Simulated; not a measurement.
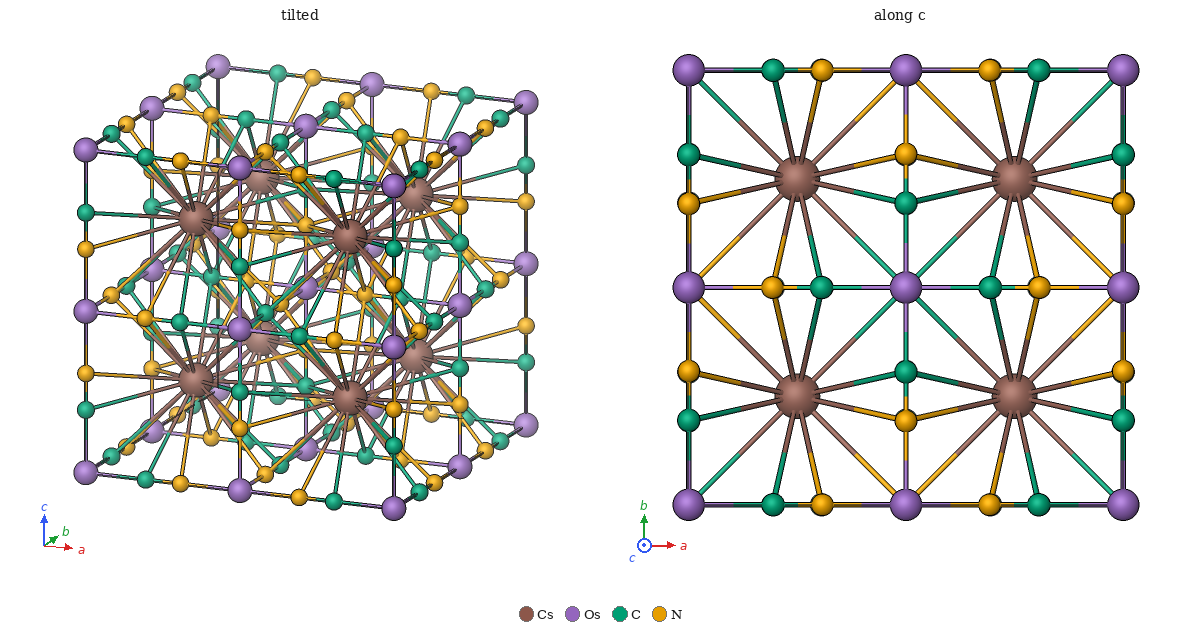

An orthographic ball-and-stick view of the structure, slightly off an axis and along the c axis. The edges of the conventional unit cell are marked.

CsOsC3N3, space group Fm-3m (No. 225), a = 10.447 Å, b = 10.447 Å, c = 10.447 Å, α = 90.00°, β = 90.00°, γ = 90.00°. Its origin is a structure type filled with these elements by a generator (whether the compound takes this form wasn't checked). Earlier steps of the study, as a rule a relaxation of our own, may have changed the cell and positions, so they can lie some per cent off the listed ones. A calculation with the program used it as input.

This one geometry was computed with an electronic-structure code (DFT, plane waves, PAW) at three levels of theory: r2SCAN, PBE and LDA.

Q: Which level gives the highest pressure at this volume, and what does that say about its equilibrium volume?

A: Highest: PBE (0.0 GPa), which points to the largest equilibrium volume. Lowest, with the smallest volume: LDA (-5.7 GPa). Levels within 0.5 GPa of each other can't be told apart.

Q: How does the band gap change with the level of theory?

A: LDA: a gap of 2.35 eV, indirect; PBE: a gap of 2.39 eV, indirect; r2SCAN: a gap of 2.66 eV, indirect.

Q: Collect the results in a table.

A:
| level | cutoff (eV) | k-mesh of the run's cell | gap (eV) | pressure (GPa) |
| --- | --- | --- | --- | --- |
| r2SCAN | 500 | 6×6×6 | 2.66 | -2.3 |
| PBE | 420 | 6×6×6 | 2.39 | 0.0 |
| LDA | 420 | 6×6×6 | 2.35 | -5.7 |

Gaps are taken on the k-mesh, the band path or extra points of each run.

Wall-clock times with 16 atoms in the input: PBE single point, 62 s; LDA single point, 64 s; r2SCAN single point, 1.7 min. They ran on one thread of Intel Xeon 6975P-C (Granite Rapids). Launch command: `dft run input.yaml --threads 1 --pin off --max-ram 2560MiB --backend cpu --events-out ev --progress --plain --runs-dir out`. Each time covers all that its run computed. The hosts were shared, and the program was a development build.
